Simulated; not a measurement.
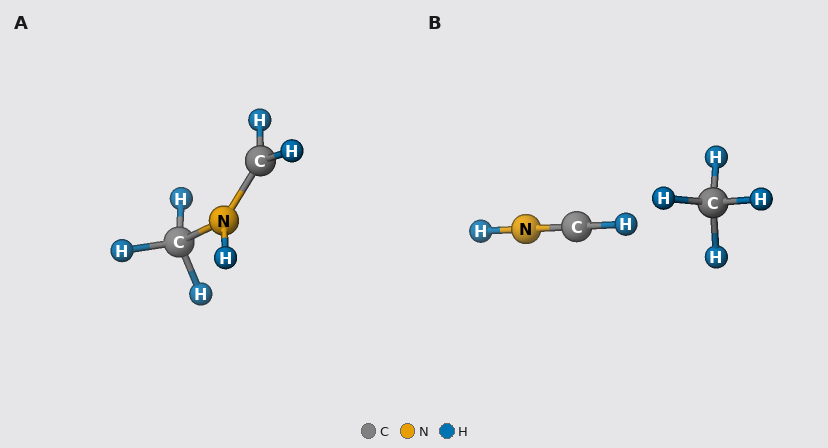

2 stationary structures of one formula. State: charge +1, singlet. Geometries: PBE0-D4/def2-TZVP. Electronic energies: RHF-CCSD(T) (frozen core)/def2-TZVPP, without zero-point energy. No frequency run is at hand to confirm each as a minimum. Each is one conformer, not always the lowest.

### Which is lowest in energy, and by how much?

A is lowest; B lies 162.2 kJ/mol above it.

Give E(B) − E(A) in kJ/mol at these levels too: B3LYP-D4/def2-TZVPP; PBE0-D4/def2-TZVP; PBE0-D4/def2-TZVPP; PBE-D4/def2-TZVPP; RHF-CCSD(T) (frozen core)/def2-TZVPP; ωB97M-V/def2-TZVPP; r2SCAN-D4/def2-TZVPP.

| level | E(B) − E(A) (kJ/mol) |
| --- | --- |
| B3LYP-D4/def2-TZVPP | +171.5 |
| PBE0-D4/def2-TZVP | +190.6 |
| PBE0-D4/def2-TZVPP | +189.6 |
| PBE-D4/def2-TZVPP | +178.9 |
| RHF-CCSD(T) (frozen core)/def2-TZVPP | +162.2 |
| ωB97M-V/def2-TZVPP | +170.3 |
| r2SCAN-D4/def2-TZVPP | +179.8 |

Timing: 14 timed runs behind this (inputs of 9 atoms) took 1.2 to 27 s of wall time each (median 2.4 s), on 2 threads of Arm Neoverse V1 or Arm Neoverse V2. The hosts were shared with other jobs. The program was a development build.
